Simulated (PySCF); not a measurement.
Run report: C3H4F2S, NMR shielding calculation

System: C3H4F2S.
Method: GIAO PBE0/IGLO-II NMR shielding, non-relativistic, gas phase (PySCF 2.14.0).

The geometry comes from this level: GFN2-xTB. It belongs to a series of runs on one base structure; here: PBE0/IGLO-II; conv 1e-11; guess vsap. Figures and captions count atoms from 1; the log counts them from 0 in places.

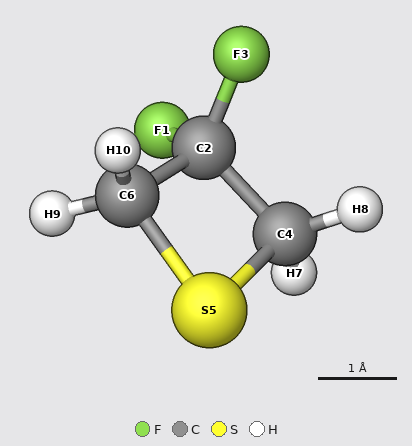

**Figure 1.** The input geometry (ball-and-stick view, seen at a tilt; atoms are numbered from 1 in the order of the input).

### Results in brief

```json
{"quantity": "outcome", "value": "converged"}
{"quantity": "total energy", "value": "−714.187640 hartree"}
{"quantity": "HOMO", "value": "−6.82 eV"}
{"quantity": "LUMO", "value": "0.03 eV"}
{"quantity": "dipole moment", "value": "0.70 D"}
{"quantity": "isotropic shielding, F", "value": "264.0 to 264.3 ppm"}
{"quantity": "isotropic shielding, C", "value": "64.1 to 144.0 ppm"}
{"quantity": "isotropic shielding, S", "value": "633.6 ppm"}
{"quantity": "isotropic shielding, H", "value": "28.3 ppm"}
{"quantity": "hardware", "value": "1 CPU thread, shared host"}
{"quantity": "wall time", "value": "17 s"}
{"quantity": "peak memory", "value": "0.74 GiB"}
```

Settings chosen away from the usual ones: PBE0/IGLO-II; conv 1e-11; guess vsap.

### The input
```
{"job": {"kind": "nmr", "xc": "PBE0", "basis": "IGLO-II", "pop": false, "scf": {"conv": 1e-11, "guess": "vsap"}}, "charge": 0, "multiplicity": 1}
F     -0.202943     0.208883     1.805760
C     -0.009376     0.441394     0.482626
F      0.159082     1.784532     0.384073
C     -1.130967    -0.096813    -0.398587
S      0.028575    -1.184433    -1.309086
C      1.143308    -0.360434    -0.110915
H     -1.887836    -0.650689     0.151917
H     -1.588149     0.660482    -1.031106
H      1.596933    -1.053734     0.593676
H      1.900257     0.255466    -0.590886
```

The first line tells a small driver script what to run in PySCF; the rest is the geometry in Å.

Launched with:
```bash
OMP_NUM_THREADS=1 python <driver script> task.json out
```

### Log
```
final grid: 90072 points
cycle   1  E = -711.5439968899  dE =  1.397e+00  |g| = 3.098e+00  |ddm| = 5.070e+00
cycle   2  E = -702.1112995297  dE =  9.433e+00  |g| = 6.838e+00  |ddm| = 7.121e+00
cycle   3  E = -713.8901729775  dE = -1.178e+01  |g| = 1.105e+00  |ddm| = 5.315e+00
cycle   4  E = -714.1329968536  dE = -2.428e-01  |g| = 5.125e-01  |ddm| = 1.264e+00
cycle   5  E = -714.1866109278  dE = -5.361e-02  |g| = 6.536e-02  |ddm| = 4.078e-01
cycle   6  E = -714.1873571852  dE = -7.463e-04  |g| = 3.754e-02  |ddm| = 8.113e-02
cycle   7  E = -714.1876297470  dE = -2.726e-04  |g| = 7.921e-03  |ddm| = 3.031e-02
cycle   8  E = -714.1876385879  dE = -8.841e-06  |g| = 2.666e-03  |ddm| = 8.431e-03
cycle   9  E = -714.1876397487  dE = -1.161e-06  |g| = 3.906e-04  |ddm| = 2.064e-03
cycle  10  E = -714.1876397744  dE = -2.565e-08  |g| = 9.420e-05  |ddm| = 4.537e-04
cycle  11  E = -714.1876397769  dE = -2.482e-09  |g| = 7.358e-06  |ddm| = 1.328e-04
cycle  12  E = -714.1876397769  dE = -1.342e-11  |g| = 1.845e-06  |ddm| = 9.414e-06
cycle  13  E = -714.1876397769  dE =  2.501e-12  |g| = 8.731e-07  |ddm| = 2.148e-06
converged SCF energy = -714.1876397769

GIAO shielding tensors (ppm)
atom      isotropic    diamagn.    paramagn.     s11        s22        s33       span
  0 F      264.035     471.470    -207.435    190.560    265.720    335.824    145.264
  1 C       64.098     237.170    -173.071     45.746     51.968     94.581     48.835
  2 F      264.293     471.451    -207.158    190.903    266.070    335.908    145.005
  3 C      143.981     247.473    -103.491    121.031    135.672    175.241     54.210
  4 S      633.644    1056.142    -422.498    386.534    588.960    925.439    538.905
  5 C      143.936     247.480    -103.544    121.004    135.600    175.205     54.201
  6 H       28.293      29.555      -1.262     24.668     26.854     33.356      8.688
  7 H       28.298      29.552      -1.254     24.675     26.855     33.364      8.689
  8 H       28.294      29.555      -1.261     24.679     26.854     33.349      8.670
  9 H       28.293      29.553      -1.260     24.665     26.855     33.358      8.693
```

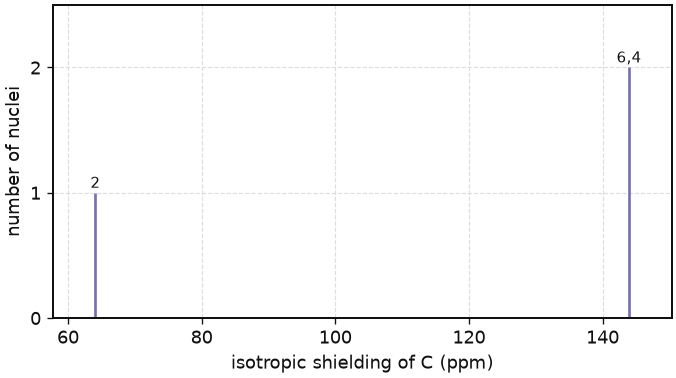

**Figure 2.** Isotropic shieldings of the carbon nuclei in this fixed geometry, labelled by atom number; shielding grows to the right, so chemical shift grows to the left. The least shielded is C2 (64.1 ppm), the most shielded C4 (144.0 ppm).

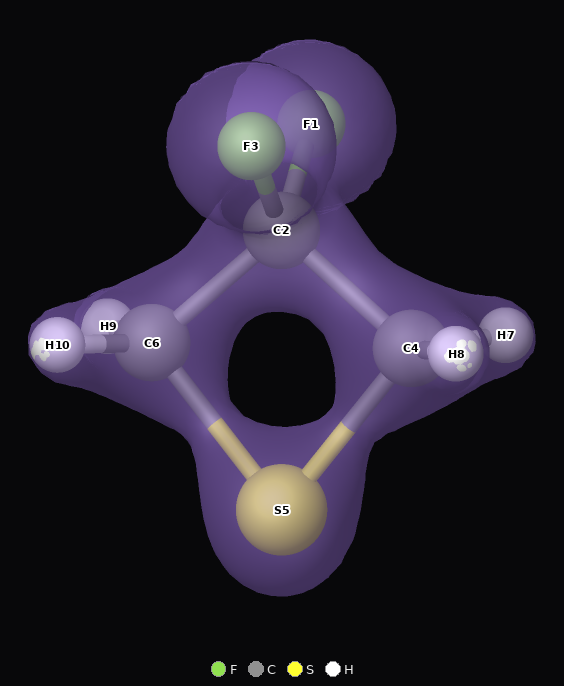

**Figure 3.** Isosurface of the total electron density at 1 e/Å³ (purple), seen at a tilt. At this value the surface is in one piece. On the grid the lowest density along these lines, outside the cores, is 1.8 e/Å³ (C–F, 1.36 Å), 1.8 e/Å³ (C–C, 1.52 Å), 1.2 e/Å³ (C–S, 1.83 Å) and 1.9 e/Å³ (C–H, 1.09 Å).

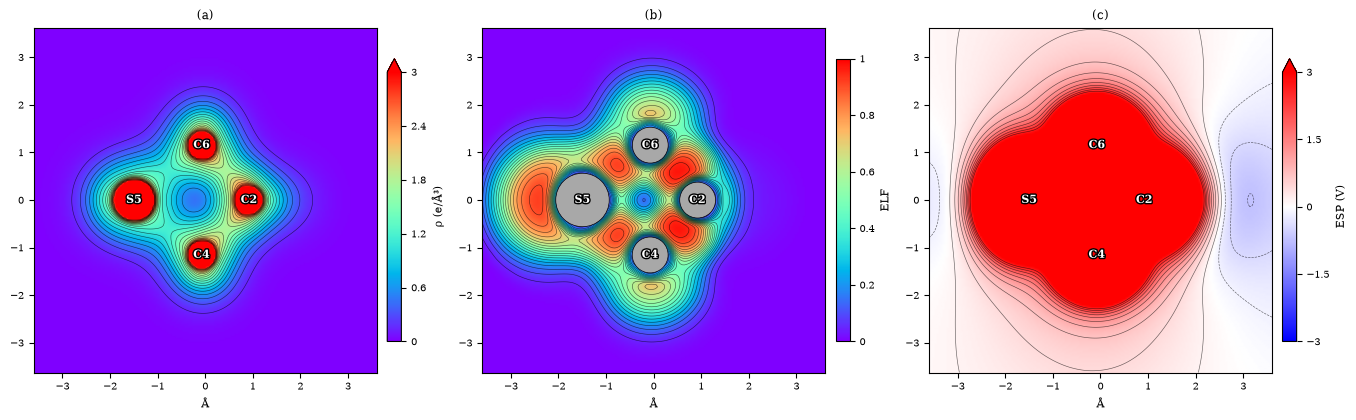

**Figure 4.** (a) total electron density; (b) ELF; (c) electrostatic potential on the plane of atoms C4, S5 and C6. Grey discs, where drawn, cover atomic cores. Atoms in the plane: C and S.

Hardware: one thread of Arm Neoverse V1. The machine was shared with other jobs.
